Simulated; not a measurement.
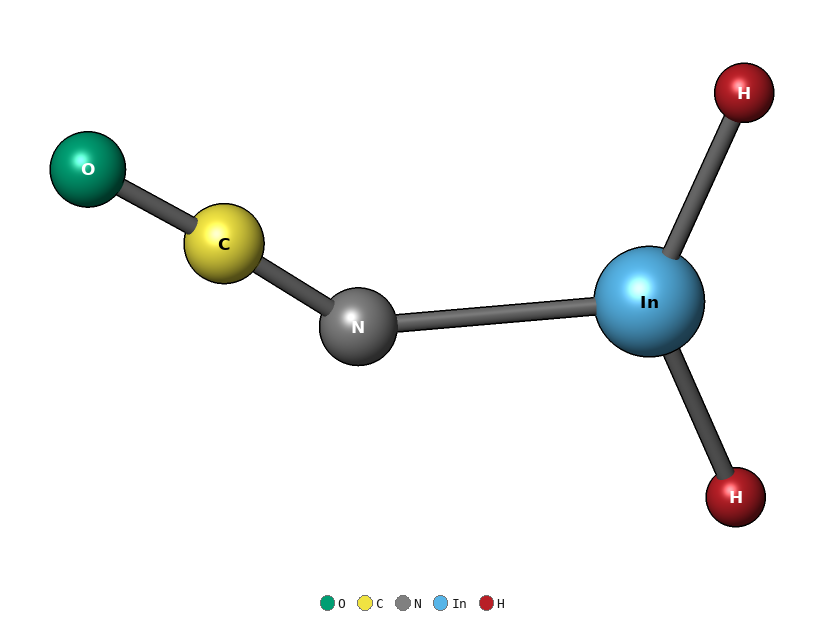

Harmonic vibrations computed with RKS PBE0-D4/def2-TZVP, core potentials on In at a stationary point of the same level.

### Is this a minimum or a saddle point?

A minimum: no imaginary frequency, and the lowest mode lies at 67 cm⁻¹.

### List the wavenumbers.

12 modes: 67, 77, 398, 429, 551, 580, 656, 668, 1422, 1877, 1901, 2336 cm⁻¹.

Run time: the PBE0-D4/def2-TZVP vibrational analysis behind this (6 atoms in its input) took 26 s of wall time on 4 threads of Intel Xeon 6975P-C. The host was shared with other jobs. The program was a development build.
